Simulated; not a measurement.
## Ca₂SnGe₂: single-point calculation

- system: Ca₂SnGe₂ (I4/mmm, 5 atoms in the cell)
- method: DFT, PBE, plane waves, PAW

The structure was made by swapping elements on the sites of another compound; it need not be a known phase.

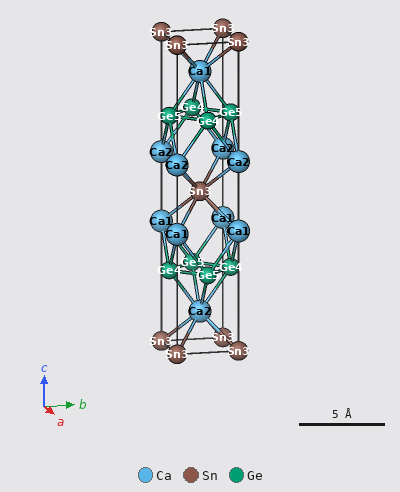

*The structure (ball-and-stick view of the cell 2 times as large as that of the calculation, set on its symmetry axes, seen slightly off an axis; atoms are numbered from 1 in the order of the input).*

Near neighbours in the crystal (not all of them lie inside the picture): Ca has 4 Ge at 3.19 Å and 4 Sn at 3.38 Å; Sn has 8 Ca at 3.38 Å; Ge has 4 Ca at 3.19 Å and 4 Ge at 2.65 Å.

### The input
```yaml
crystal:
  lattice:
    - [-1.8732999982, 1.8732999982, 9.3659574988]
    - [1.8732999982, -1.8732999982, 9.3659574988]
    - [1.8732999982, 1.8732999982, -9.3659574988]
  atoms:
    - { symbol: Ca, position: [0.3877359899, 0.3877359899, 0.0], spin: 2.0 }
    - { symbol: Ca, position: [0.6122640101, 0.6122640101, 0.0], spin: 3.0 }
    - { symbol: Sn, position: [0.0, 0.0, 0.0], spin: 2.0 }
    - { symbol: Ge, position: [0.25, 0.75, 0.5], spin: 2.0 }
    - { symbol: Ge, position: [0.75, 0.25, 0.5], spin: 1.0 }
kpoints:
  mp_grid: { grid: [14, 14, 14] }
hamiltonian:
  xc: pbe
  pseudopotentials: { kind: paw, source: dft }
scf:
  occupations: { method: gaussian, width: 0.1 }
  algorithm: direct_min
output:
  forces: true
  eigenvalues: true
  stress: true
magnetization:
  spin_polarized: true
```

Machine: 1 thread of Intel Xeon (Sapphire Rapids), 16 GiB of memory available, shared host.

Command:
```bash
dft run input.yaml --threads 1 --pin off --max-ram 2560MiB --backend cpu --events-out ev --progress --plain --runs-dir out
```

### Output
```
basis.fft_grid_basis auto: the FFT boxes are laid along the combinations [[1, 0, 1], [0, 1, 1], [0, 0, 1]] of the cell's own vectors, 3.747, 3.747 and 9.733 Å long. The dense box has 36×36×96 points. Along the cell's own vectors, as sized, it would have 96×96×96, 7.11 times as many. Of the 4 symmetry operations that the crystal satisfies within crystal.symmetry.tolerance (time reversal apart; of a slab, those that keep its plane) the dense box along the cell's own vectors carries 4, and the one as laid loses 3 of those. basis.fft_grid_basis: typed keeps the cell's own vectors: state it where this run's energies or levels are differenced outside the engine with another run's, or held beside a run that keeps those vectors.
Engine: dft, x86_64-unknown-linux-gnu
Pseudopotentials: kind: paw
Pseudopotential: Ca, paw, valence charge 10, recommended cutoff 520 eV (normal), Ca.paw
Pseudopotential: Sn, paw, valence charge 22, recommended cutoff 640 eV (normal), Sn.paw
Pseudopotential: Ge, paw, valence charge 14, recommended cutoff 820 eV (normal), Ge.paw
Functional definition: PBE
  parameter kappa = 0.804
  parameter beta = 0.06672455060314922
  exchange = pbe_x(kappa = kappa, mu = beta*pi^2/3)
  correlation = pbe_c(beta = beta)
Error: memory limit exceeded: the `cold-start seed` phase needs 4.84 GiB against the run's memory maximum of 2.50 GiB; largest carriers: wavefunctions 4.29 GiB, unmodelled-tail allowance 0.28 GiB, plane-wave basis 0.18 GiB, ion tables 0.08 GiB, trial-orbital tables 0.01 GiB; this run sums exchange and correlation above basis.xc_grid: 1 (its plan line states the level, which a resume's fixed deck keeps): xc box scratch, where this phase holds it, is freed by typing basis.xc_grid: 1 where that is served, the dense box, on which forces and the stress change with where the atoms sit on the grid; above 1 it holds sets of fields, each of the dense FFT grid's size, one where xc_sum_sets_ram_shed is told, and more where that grid is small for the threads, which a lower --threads can ease, or where more sets divide its points along the first axis more evenly among the threads; basis.xc_grid: 2 can take less where it holds more than four sets; beside a kernel that the sum folds it holds no such fields, which stand under nonlocal-correlation fold; on files that bring a core charge a lower level frees more under converged xc re-evaluation or converged xc re-evaluation excess, where this phase holds it, and far more under ion tables or, behind the SCF, source scf tables, which hold that charge on the exchange–correlation grid, the cube of the level in points for each point of the dense grid (where the key is left out runs that use forces, runs that use the stress, dielectric runs by a finite field, finite-displacement phonons, runs of phonons.displacement_patterns under a GGA or a meta-GGA, phonons by method: dfpt, dielectric runs by the response, runs on support functions, runs on PAW files under a meta-GGA or a hybrid on one, runs at kind: all_electron or under a hybrid on a GGA, runs under a text's formulas of a gradient, and runs on PAW files that evaluate rPW86 or Becke's exchange or LYP's correlation can take a finer level, which can go by the root key accuracy; a number is taken as typed; a frozen pass over a finer state takes that state's level too); a lower level also moves a phonon response's frequencies, a U that a linear-response series measures and a field's Born charges, by the response (dielectric, § Limitations, in the input reference) or by a finite field; with basis.ecutrho_ratio left out a phonons.method: dfpt run under a GGA can take a denser grid at level 1, and more memory; under checkpoint.post_process_only, output.atomic_orbital_hamiltonian's pass stands at its saved state's level: that level is lowered only in the run that saves the state, and a lower --threads takes less chiefly on a dense grid that is small for the threads; a later phase of this entry needs more than this one; wavefunction blocks cannot be spilled: direct minimisation (scf.algorithm: direct_min) keeps further sets of wavefunction blocks in memory
with nothing else changed it takes a maximum of at least 4.84 GiB, with nothing to spare, and 5.32 GiB leaves up to a tenth: --max-ram 5.32GiB where that set the maximum, else more of the term that did, and with no share typed, where 5.32 GiB is over 0.88 of the host's memory or its container's limit, a share of 0.88 or more that holds the maximum too (--max-ram-frac F), where one does; The budget is ten elevenths of this run's memory maximum, which was set by `override`, `--max-ram`. Only more of that lifts it, as far as the next of its terms, where there is one: `probe`, the memory found free on the host or within its container's limit (plus what this process already holds); `hard-limit-fraction`, `--max-ram-frac`'s share of the host's memory or its container's limit, at most the whole. Or run on fewer --threads (every phase holds memory for each worker), or reduce the deck (k-points, bands, cutoff, basis.xc_grid; a resume cannot: its deck is fixed); --dry-run prints the memory plan (there is none under scf.eigensolver.kind: dense, nor of a phonons: deck that is refused for the q-mesh of its integrals; under relax.cell it leaves out what runs after the relaxation; the manual's page Python interface lists what else it leaves out, under The engine at run.memory_plan())
```

### Outcome

- outcome: refused by the program
- space group (tolerance 0.01 Å): I4/mmm (139)

Settings chosen away from the usual ones: scf.algorithm set to direct_min; magnetization set to {"spin_polarized": true}; hamiltonian.pseudopotentials set to {"kind": "paw", "source": "dft"}; basis.ecutwfc removed. The program refused the input: “memory limit exceeded: the `cold-start seed` phase needs 4.84 GiB against the run's memory maximum of 2.50 GiB; largest carriers: wavefunctions 4.29 GiB, unmodelled-tail allowance 0.28 GiB, plane-wave basis 0.18 GiB, ion tables 0.08 GiB, trial-orbital tables 0.01 GiB …”

The run behind this (5 atoms in its input) lasted 3.3 s of wall time on one thread of Intel Xeon Platinum 8488C (Sapphire Rapids). The machine was shared, so the time is rough. The program was a development build.
